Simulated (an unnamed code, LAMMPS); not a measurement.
# 48Ga2O3-52ZnO (mol %) with crystalline order left by the classical run (93 atoms) in motion, part 3 of 3

Wanted: a short trajectory of 48Ga2O3-52ZnO (mol %) with crystalline order left by the classical run (93 atoms) with its pair distributions.

unnamed code; Kohn-Sham DFT, LDA, PAW (set soft_2), plane waves.

The cell: 26 Ga, 14 Zn and 53 O. The quench rate of 20 K/ps is many orders above laboratory rates. The network of bonds at the start is that of the classical potential that made the cell. Sampling is at Γ alone, for a cell whose shortest periodic width is 10 Å.

So far. Step 4 (Dynamics at 400 K): Over the second half of 210 fs the temperature averages 385 K, falling from about 423 to 371 K (means over the first and last quarter of that half). The conserved energy stays within 0.035 meV/atom, peak to peak. From first frame to last Zn has the largest mean square displacement, 0.30 Å² at the end; the farthest move is 1.06 Å. The count of bonds goes from 211 in the first frame to 193 in the last, by one set of cutoffs: 21 pairs passed out of them and 3 came within.

## Step 6: Single point at the last frame

The last frame is solved once more, with the analyses that the dynamics left out.

Input file input.yaml:

```yaml
crystal:
  lattice:
    - [10.05029, 0.0, 0.0]
    - [0.0, 10.05029, 0.0]
    - [0.0, 0.0, 10.05029]
  atoms:
    - { symbol: Ga, position: [0.56619, 0.47327, 0.5313] }
    - { symbol: Ga, position: [0.46014, 0.22387, 0.12167] }
    - { symbol: Ga, position: [0.32868, 0.22167, 0.37485] }
    - { symbol: Ga, position: [0.18599, 0.74688, 0.21406] }
    - { symbol: Ga, position: [0.11768, 0.02681, 0.11968] }
    - { symbol: Ga, position: [0.77554, 0.15373, 0.06555] }
    - { symbol: Ga, position: [0.71539, 0.37036, 0.26598] }
    - { symbol: Ga, position: [0.91026, 0.78554, 0.41923] }
    - { symbol: Ga, position: [0.95484, 0.54094, 0.23369] }
    - { symbol: Ga, position: [0.13659, 0.65638, 0.93743] }
    - { symbol: Ga, position: [0.60318, 0.05092, 0.77838] }
    - { symbol: Ga, position: [0.1578, 0.97056, 0.3997] }
    - { symbol: Ga, position: [0.8797, 0.00558, 0.60145] }
    - { symbol: Ga, position: [0.84532, 0.07138, 0.31272] }
    - { symbol: Ga, position: [0.35857, 0.88388, 0.94908] }
    - { symbol: Ga, position: [0.18339, 0.52327, 0.45096] }
    - { symbol: Ga, position: [0.31344, 0.17823, 0.88652] }
    - { symbol: Ga, position: [0.39495, 0.7469, 0.46757] }
    - { symbol: Ga, position: [0.86899, 0.76209, 0.82849] }
    - { symbol: Ga, position: [0.65217, 0.77886, 0.59059] }
    - { symbol: Ga, position: [0.086, 0.98522, 0.84663] }
    - { symbol: Ga, position: [0.12941, 0.42739, 0.72791] }
    - { symbol: Ga, position: [0.88008, 0.52808, 0.6192] }
    - { symbol: Ga, position: [0.04075, 0.27246, 0.3114] }
    - { symbol: Ga, position: [0.04947, 0.30819, 0.01891] }
    - { symbol: Ga, position: [0.90093, 0.84289, 0.11881] }
    - { symbol: Zn, position: [0.11818, 0.18658, 0.57633] }
    - { symbol: Zn, position: [0.27615, 0.43096, 0.09863] }
    - { symbol: Zn, position: [0.41974, 0.93893, 0.2167] }
    - { symbol: Zn, position: [0.38623, 0.6352, 0.7586] }
    - { symbol: Zn, position: [0.81153, 0.2788, 0.52145] }
    - { symbol: Zn, position: [0.57107, 0.0907, 0.45424] }
    - { symbol: Zn, position: [0.11786, 0.75381, 0.63777] }
    - { symbol: Zn, position: [0.66196, 0.76756, 0.27138] }
    - { symbol: Zn, position: [0.44906, 0.53227, 0.26775] }
    - { symbol: Zn, position: [0.8704, 0.2418, 0.78286] }
    - { symbol: Zn, position: [0.85643, 0.50092, 0.96721] }
    - { symbol: Zn, position: [0.37968, 0.32403, 0.67558] }
    - { symbol: Zn, position: [0.63612, 0.87385, 0.99602] }
    - { symbol: Zn, position: [0.3774, 0.97984, 0.65153] }
    - { symbol: O, position: [0.26978, 0.98992, 0.82815] }
    - { symbol: O, position: [0.29112, 0.49769, 0.68074] }
    - { symbol: O, position: [0.89941, 0.39349, 0.35935] }
    - { symbol: O, position: [0.29908, 0.60616, 0.17376] }
    - { symbol: O, position: [0.10126, 0.47272, 0.91117] }
    - { symbol: O, position: [0.6081, 0.49876, 0.35111] }
    - { symbol: O, position: [0.77416, 0.97289, 0.17368] }
    - { symbol: O, position: [0.21304, 0.2567, 0.74124] }
    - { symbol: O, position: [0.08895, 0.4008, 0.17201] }
    - { symbol: O, position: [0.07583, 0.64539, 0.34536] }
    - { symbol: O, position: [0.7949, 0.94574, 0.44661] }
    - { symbol: O, position: [0.13591, 0.15901, 0.97832] }
    - { symbol: O, position: [0.93188, 0.18226, 0.17882] }
    - { symbol: O, position: [0.75216, 0.14847, 0.67311] }
    - { symbol: O, position: [0.38054, 0.33933, 0.23918] }
    - { symbol: O, position: [0.86888, 0.576, 0.80574] }
    - { symbol: O, position: [0.98932, 0.96253, 0.00013] }
    - { symbol: O, position: [0.6985, 0.0614, 0.93316] }
    - { symbol: O, position: [0.87501, 0.28412, 0.95767] }
    - { symbol: O, position: [0.00966, 0.07962, 0.71541] }
    - { symbol: O, position: [0.51389, 0.89274, 0.85017] }
    - { symbol: O, position: [0.07021, 0.57198, 0.60116] }
    - { symbol: O, position: [0.96202, 0.34901, 0.65712] }
    - { symbol: O, position: [0.29156, 0.8446, 0.34502] }
    - { symbol: O, position: [0.36864, 0.32162, 0.98093] }
    - { symbol: O, position: [0.80387, 0.67086, 0.52569] }
    - { symbol: O, position: [0.45425, 0.10025, 0.30507] }
    - { symbol: O, position: [0.79437, 0.76782, 0.98489] }
    - { symbol: O, position: [0.84313, 0.71863, 0.25989] }
    - { symbol: O, position: [0.7886, 0.87057, 0.70245] }
    - { symbol: O, position: [0.3559, 0.57082, 0.44414] }
    - { symbol: O, position: [0.47002, 0.30765, 0.51362] }
    - { symbol: O, position: [0.03592, 0.90345, 0.26028] }
    - { symbol: O, position: [0.71242, 0.2008, 0.36369] }
    - { symbol: O, position: [0.54817, 0.62759, 0.64366] }
    - { symbol: O, position: [0.56699, 0.98336, 0.60333] }
    - { symbol: O, position: [0.53313, 0.80854, 0.14524] }
    - { symbol: O, position: [0.1832, 0.13224, 0.27051] }
    [... 9 atom lines left out ...]
    - { symbol: O, position: [0.03887, 0.68674, 0.08782] }
    - { symbol: O, position: [0.3161, 0.78779, 0.62331] }
    - { symbol: O, position: [0.16956, 0.3414, 0.43096] }
    - { symbol: O, position: [0.05881, 0.78878, 0.81881] }
    - { symbol: O, position: [0.80607, 0.48276, 0.13303] }
    - { symbol: O, position: [0.26163, 0.07835, 0.51775] }
kpoints:
  mp_grid: { grid: [1, 1, 1] }
hamiltonian:
  xc: lda
scf:
  occupations: { method: fixed }
output:
  forces: true
  stress: true
  populations: true
  dos:
    method: { smearing: { sigma: 0.15 } }
    de: 0.1
    projected: { site_lists: { Ga: [Ga], O: [O], Zn: [Zn] } }
  eigenvalues: true
  write_density: true
  write_potential: true
  volumetric_format: npy
```

Run with:

```sh
dft run input.yaml --threads 4 --pin off --max-ram 8192MiB --backend cpu --events-out ev --progress --plain --runs-dir out
```

Numbers of over 12 decimals in the logs are rounded to 6 here.

The log of the run:

```text
[...]
Crystal: 93 atoms, lattice volume = 1015.163 Å³
Basis set: ecut = 420 eV, 19933 PW (Γ)
Bands: 505, of which v1, the nominal top of the filled ones, is band 412 counted from 1 (411 counted from 0)
Symmetry: 1 space group operations
[...]
k-points: 1
[...]
SCF iter   1: F=—  HF=-171276.772131 eV  |F-HF|=—  |Δ(HF+E_count)|=         —  Δρ=1.84e-2  dr2=2.89e0  ethr=1.77e-3  ⟨swp⟩=5.0  Hψ=1612  notcnv=0  defer=91
[...]
SCF iter  12: F=-171275.932030 eV  HF=-171275.932030 eV  |F-HF|=1.09e-8  |Δ(HF+E_count)|=   1.68e-8  Δρ=1.34e-6  dr2=2.77e-8  ethr=1.21e-11  ⟨swp⟩=9.0  Hψ=3317  notcnv=0
SCF 1 converged in 12 iterations: F = -171275.932030 eV  dr2 = 2.77e-8
[...]
SCF converged after 12 iterations
Free energy (F): -171275.932030 eV
[...]
Internal energy: -171275.932030 eV  (E = F + TS)
E sigma→0 (E₀):  -171275.932030 eV
Fermi energy:    8.066690 eV
[...]
--- Forces (eV/Å), atoms counted from 1 ---
  atom   1  Ga    -0.18005578    -0.15306293    -0.08413359
  atom   2  Ga     0.46018930    -1.13443965    -0.68796196
  atom   3  Ga     0.43840883     0.35349179     0.72989931
  atom   4  Ga    -0.10424901    -0.68830715    -0.11414870
  atom   5  Ga     0.39312418     1.05308052     0.65382747
  atom   6  Ga    -0.50047257     0.05825875    -0.62248028
  atom   7  Ga     0.38909960     0.07459059    -0.18285152
  atom   8  Ga    -0.12666748    -0.33502228    -0.17730377
  atom   9  Ga    -0.46277711     0.46843212     0.06153070
  atom  10  Ga    -0.22627646    -0.15366648     0.33607522
  atom  11  Ga     0.25289696     1.37505509    -0.25960222
  atom  12  Ga     0.09143236     0.81537313     0.03611489
  atom  13  Ga    -0.69689751     0.73811795     0.82413071
  atom  14  Ga    -0.41382328    -0.06233123     0.93484256
[...]
atom  92  O      0.40055670     0.13905370     1.69453953
  atom  93  O      0.53539365    -0.29052254    -0.73485655
  max |Σ_I F_I| component: 1.12e-4 eV/Å
--- Stress (GPa, compression-positive) ---
       -1.076546       0.402415       0.626799
        0.402415      -4.297233       1.052541
        0.626799       1.052541       3.661524
  P = ⅓ Tr σ = -0.5708 GPa (-5.708 kbar)
--- Band table (eV) ---
[...]
--- Löwdin populations: 93 sites ---
  site symbol       q [e]
     0     Ga     12.1203
     1     Ga     12.0666
     2     Ga     12.1536
[...]
92      O      6.8662
  spilling = 0.005014 (of n_electrons = 824.000000)
```

Elapsed: 35 s, on 4 threads of Arm Neoverse V1, shared host; peak memory 1.6 GiB; 2.2 min of CPU time.

Read from the output:

```
free energy                                      : -171275.9320 eV
free energy per atom                             : -1841.6767 eV/atom
SCF cycles                                       : 12
pressure                                         : -0.5708 GPa
r.m.s. force component                           : 0.5851 eV/Å
longest force                                    : 1.938 eV/Å
Fermi energy                                     : 8.067 eV
gap (highest filled to lowest empty level) : 1.124 eV
spilling of the projection                       : 0.005014
```

Neighbours are counted within 2.50 Å (O-Ga), 2.43 Å (O-Zn), the cutoffs taken from the dynamics.

Length of the force by element and coordination:

| element | coordination | atoms | mean length of the force (eV/Å) | spread | least | most |
| --- | --- | --- | --- | --- | --- | --- |
| Ga | all | 26 | 0.902 | 0.399 | 0.209 | 1.50 |
| Ga | 4 | 4 | 0.994 | 0.413 | 0.433 | 1.40 |
| Ga | 5 | 13 | 0.931 | 0.410 | 0.209 | 1.42 |
| Ga | 6 | 9 | 0.82 | 0.360 | 0.349 | 1.50 |
| O | all | 53 | 0.915 | 0.360 | 0.253 | 1.75 |
| O | 3 | 23 | 0.930 | 0.393 | 0.325 | 1.75 |
| O | 4 | 27 | 0.889 | 0.318 | 0.253 | 1.68 |
| O | 5 | 2 | 1.20 | 0.439 | 0.757 | 1.64 |
| O | 6 | 1 | 0.753 | 0 | 0.753 | 0.753 |
| Zn | all | 14 | 1.09 | 0.410 | 0.488 | 1.94 |
| Zn | 3 | 3 | 0.952 | 0.330 | 0.488 | 1.22 |
| Zn | 4 | 8 | 1.11 | 0.375 | 0.675 | 1.94 |
| Zn | 5 | 1 | 0.531 | 0 | 0.531 | 0.531 |
| Zn | 6 | 2 | 1.48 | 0.337 | 1.14 | 1.82 |

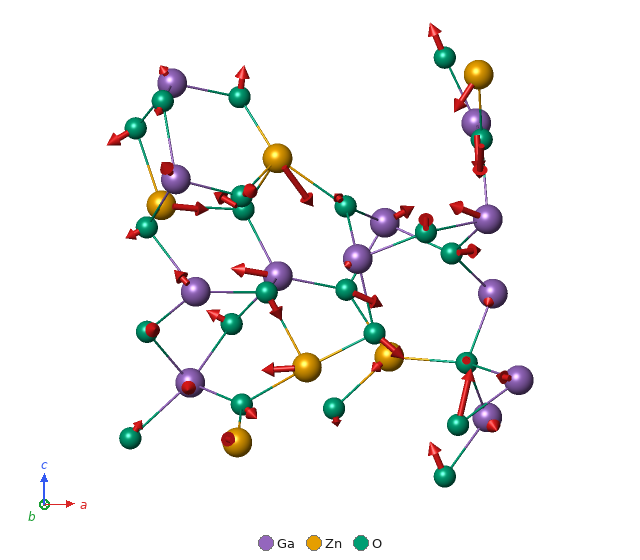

Forces as arrows; the longest in the cell is 1.94 eV/Å. Drawn is a slice 4 Å thick, seen along the normal of the ac plane.

Löwdin charges by element and coordination (they lack the spilled electrons, 0.044 e an atom on average):

| element | coordination | atoms | mean charge (e) | spread | least | most |
| --- | --- | --- | --- | --- | --- | --- |
| Ga | all | 26 | 0.901 | 0.0327 | 0.841 | 0.956 |
| Ga | 4 | 4 | 0.906 | 0.0287 | 0.862 | 0.940 |
| Ga | 5 | 13 | 0.906 | 0.0379 | 0.841 | 0.956 |
| Ga | 6 | 9 | 0.893 | 0.0235 | 0.846 | 0.923 |
| O | all | 53 | -0.760 | 0.109 | -1.15 | -0.599 |
| O | 3 | 23 | -0.774 | 0.119 | -1.15 | -0.605 |
| O | 4 | 27 | -0.749 | 0.099 | -0.968 | -0.599 |
| O | 5 | 2 | -0.760 | 0.123 | -0.883 | -0.637 |
| O | 6 | 1 | -0.779 | 0 | -0.779 | -0.779 |
| Zn | all | 14 | 1.50 | 0.014 | 1.47 | 1.53 |
| Zn | 3 | 3 | 1.49 | 0.0101 | 1.48 | 1.50 |
| Zn | 4 | 8 | 1.50 | 0.012 | 1.47 | 1.52 |
| Zn | 5 | 1 | 1.51 | 0 | 1.51 | 1.51 |
| Zn | 6 | 2 | 1.52 | 0.0091 | 1.51 | 1.53 |

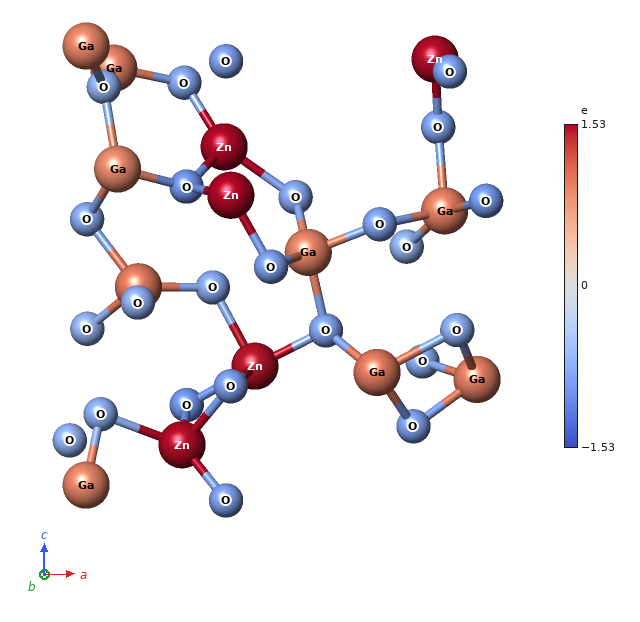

Atoms coloured by Löwdin charge. Drawn is a slice 4 Å thick, seen along the normal of the ac plane. Bonds to atoms that aren't drawn are left out.

Density of states as counts of states in windows of 1 eV (from the Fermi level), total and the larger projections:

| from (eV) | to (eV) | total | O p | Zn d | O s | Ga d |
| --- | --- | --- | --- | --- | --- | --- |
| -18 | -17 | 39.5 | 0.2 | 0.4 | 29.4 | 3.6 |
| -17 | -16 | 11.2 | 0.1 | 0.2 | 8.6 | 1.0 |
| -16 | -15 | 0.0 | 0.0 | 0.0 | 0.0 | 0.0 |
| -15 | -14 | 54.9 | 1.2 | 0.0 | 0.4 | 52.9 |
| -14 | -13 | 166.5 | 2.8 | 0.1 | 3.3 | 158.7 |
| -13 | -12 | 38.4 | 0.7 | 0.1 | 2.6 | 34.5 |
| -12 | -11 | 0.2 | 0.0 | 0.0 | 0.0 | 0.1 |
| -11 | -9 | 0.0 | 0.0 | 0.0 | 0.0 | 0.0 |
| -9 | -8 | 2.4 | 1.4 | 0.1 | 0.0 | 0.0 |
| -8 | -7 | 27.5 | 15.2 | 3.3 | 0.8 | 0.4 |
| -7 | -6 | 46.9 | 20.9 | 17.2 | 1.1 | 0.5 |
| -6 | -5 | 89.8 | 27.6 | 53.4 | 1.2 | 0.7 |
| -5 | -4 | 76.5 | 27.9 | 39.4 | 1.5 | 0.6 |
| -4 | -3 | 57.1 | 38.1 | 10.3 | 1.3 | 0.7 |
| -3 | -2 | 58.7 | 46.9 | 5.8 | 0.9 | 0.8 |
| -2 | -1 | 63.8 | 54.9 | 5.2 | 0.5 | 0.8 |
| -1 | 0 | 34.2 | 29.2 | 3.5 | 0.2 | 0.3 |
| 0 | 1 | 1.3 | 0.9 | 0.1 | 0.1 | 0.0 |
| 1 | 2 | 1.8 | 0.1 | 0.0 | 0.6 | 0.0 |
| 2 | 3 | 0.0 | 0.0 | 0.0 | 0.0 | 0.0 |
| 3 | 4 | 10.4 | 2.8 | 0.1 | 1.8 | 0.0 |
| 4 | 5 | 16.4 | 4.0 | 0.1 | 1.8 | 0.0 |

With fixed occupations the program's Fermi level is the highest filled level; weight inside the gap is the broadening of levels at its edges.

Between -21 and -18 eV lie 55 more states.

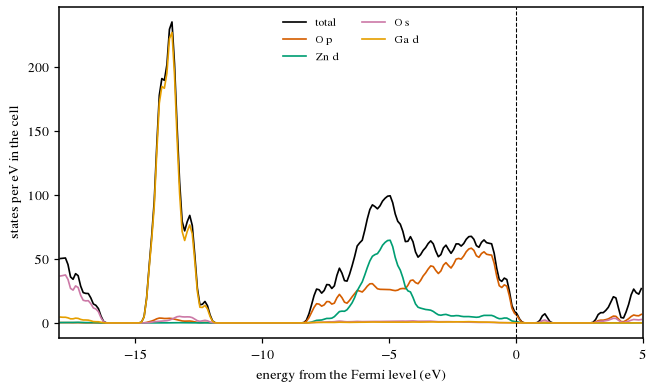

Total and projected density of states, with the broadening of the input.

The levels nearest the highest filled one (over half full), pooled over k-points and spins:

| level less the highest filled one (eV) | occupation |
| --- | --- |
| -0.453 | 2 |
| -0.402 | 2 |
| -0.339 | 2 |
| -0.306 | 2 |
| -0.240 | 2 |
| 0 | 2 |
| 1.12 | 0 |
| 3.30 | 0 |
| 3.55 | 0 |
| 3.73 | 0 |
| 3.83 | 0 |
| 3.93 | 0 |

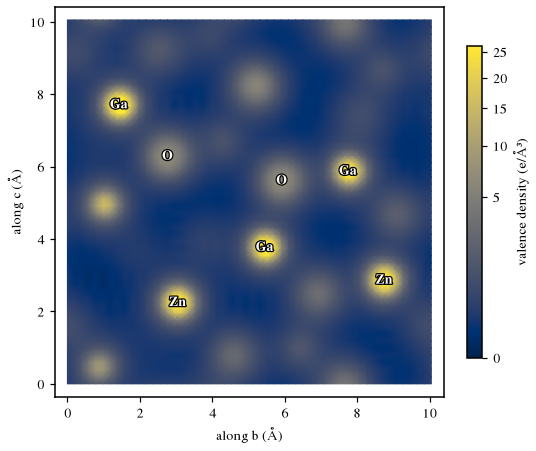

Valence density in the bc plane at fractional x = 0.118, with atoms of Ga and Zn and O within 0.2 Å of it. It is the smooth field of the valence electrons, not physical close to the nuclei. The map starts off the cell's origin, so that atoms lie inside it. The colour scale is stretched toward low values.

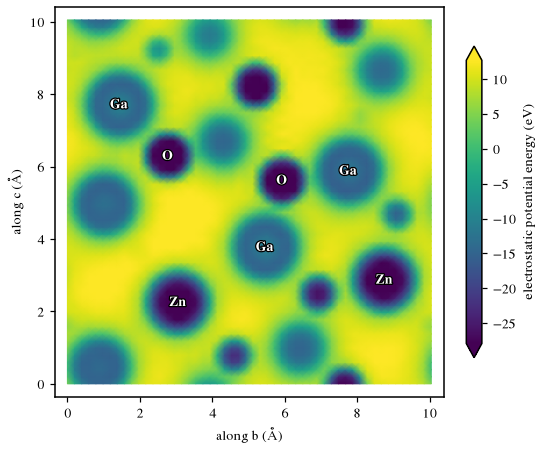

Electrostatic potential energy in the bc plane at fractional x = 0.118, with atoms of Ga and Zn and O within 0.2 Å of it. With pseudopotentials it is smooth inside the atoms' cores, unlike the true potential. The map starts off the cell's origin, so that atoms lie inside it.

Mean Löwdin charges: Ga +0.90, O -0.76, Zn +1.50 e (they miss 0.50 % of the electrons, so they add up to more than the cell's charge).

Local excerpt of 14 atoms (numbers count through the whole input) about Zn30, which bears the longest force; x, y, z are measured from there.

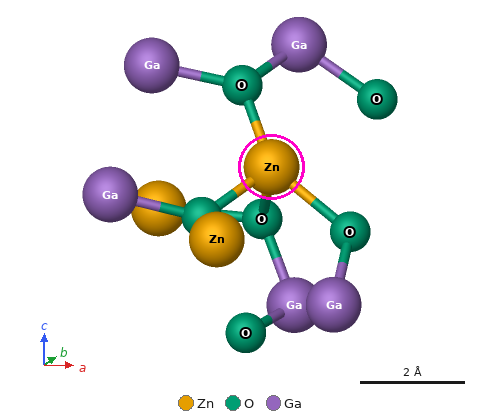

The atoms of the table, within 3.3 Å (arrows a, b, c point along x, y, z); some may hide others; the central atom is ringed.

| atom | x | y | z | distance (Å) | bonds | Löwdin charge (e) | Fx | Fy | Fz (eV/Å) |
| --- | --- | --- | --- | --- | --- | --- | --- | --- | --- |
| Zn30 | 0.00 | 0.00 | 0.00 | 0.00 | 4 | 1.50 | 1.09 | 0.63 | -1.48 |
| O81 | -0.86 | 0.78 | 1.41 | 1.82 | 3 | -0.77 | 0.11 | -0.13 | 0.85 |
| O42 | -0.96 | -1.38 | -0.78 | 1.85 | 3 | -0.94 | 0.31 | -0.82 | 0.29 |
| O75 | 1.63 | -0.08 | -1.16 | 2.00 | 3 | -0.75 | -0.20 | 0.27 | 0.24 |
| O89 | -0.70 | 1.53 | -1.36 | 2.17 | 4 | -0.97 | -0.79 | 0.61 | 0.42 |
| O61 | 1.28 | 2.59 | 0.92 | 3.03 | 3 | -0.81 | 0.12 | -0.67 | -0.28 |
| Ga10 | -2.51 | 0.21 | 1.80 | 3.09 | 4 | 0.90 | -0.23 | -0.15 | 0.34 |
| Ga18 | 0.09 | 1.12 | -2.92 | 3.13 | 4 | 0.86 | -1.32 | -0.39 | 0.26 |
| Ga15 | -0.28 | 2.50 | 1.91 | 3.16 | 5 | 0.87 | 0.85 | 0.52 | 0.28 |
| Zn33 | -2.70 | 1.19 | -1.21 | 3.19 | 4 | 1.51 | 1.31 | 0.31 | -0.16 |
| Zn38 | -0.07 | -3.13 | -0.83 | 3.24 | 4 | 1.51 | 0.92 | -0.36 | -0.06 |
| O71 | -0.30 | -0.65 | -3.16 | 3.24 | 4 | -0.72 | 0.39 | 0.05 | -0.74 |
| Ga22 | -2.58 | -2.09 | -0.31 | 3.33 | 5 | 0.84 | -0.36 | -0.53 | 0.45 |
| Ga1 | 1.81 | -1.63 | -2.28 | 3.34 | 5 | 0.88 | -0.18 | -0.15 | -0.08 |

The column of bonds counts only the pairs O-Ga within 2.50 Å, O-Zn within 2.43 Å; other neighbours, such as metal atoms beside each other in a compound, aren't counted, and periodic images can show an atom twice.

## Step 7: Outcome

```json
{
 "mean temperature, second half": "385.1 K",
 "temperature swing, second half": "27.62 K",
 "slope of the conserved energy against time, by least squares": "-0.0248 meV/atom/ps",
 "free energy per atom": "-1841.6767 eV/atom",
 "pressure": "-0.5708 GPa",
 "r.m.s. force component": "0.5851 eV/Å",
 "gap (highest filled to lowest empty level)": "1.124 eV",
 "wall time of the 3 DFT runs": "33 min"
}
```

In words: Over the second half of 210 fs the temperature averages 385 K, falling from about 423 to 371 K (means over the first and last quarter of that half). The conserved energy stays within 0.035 meV/atom, peak to peak. The count of bonds goes from 211 in the first frame to 193 in the last, by one set of cutoffs: 21 pairs passed out of them and 3 came within. The run spans 0.21 ps, too short for its means to be equilibrium values. Counting bonds as in the table, 50 % of Ga atoms have 5, 51 % of O atoms have 4 and 57 % of Zn atoms have 4 bonded neighbours. Counting bonds to Ga alone, not to Zn, 43 % of the oxygens join two of these atoms and 6 % one; 36 % join three; 11 % join four; 2 % join five; 2 % join none. Between filled and empty levels lie 1.12 eV (at Γ alone); a local or semilocal functional tends to put such gaps too low. In a disordered cell it changes from sample to sample, and tail or defect levels can set it.

Caveats: The network of bonds at the start is that of the classical potential that made the cell; in DFT 21 of its 211 bonded pairs passed out of the cutoffs and 3 came within them. The stress is far from hydrostatic: its diagonal is -1.1, -4.3, 3.7 GPa, compression counted positive. The pressure of a single frame lacks the kinetic term, about 0.49 GPa here.

[Logs are printed without paths, hosts, clocks, repeated set-up lines and the standing remarks that a program may print on its own settings, such as how far it seeks lower states.]

[Hosts, paths, dates, database ids (printed as entryN), source tags and the programs' standing remarks are cut or masked in the printed files.]
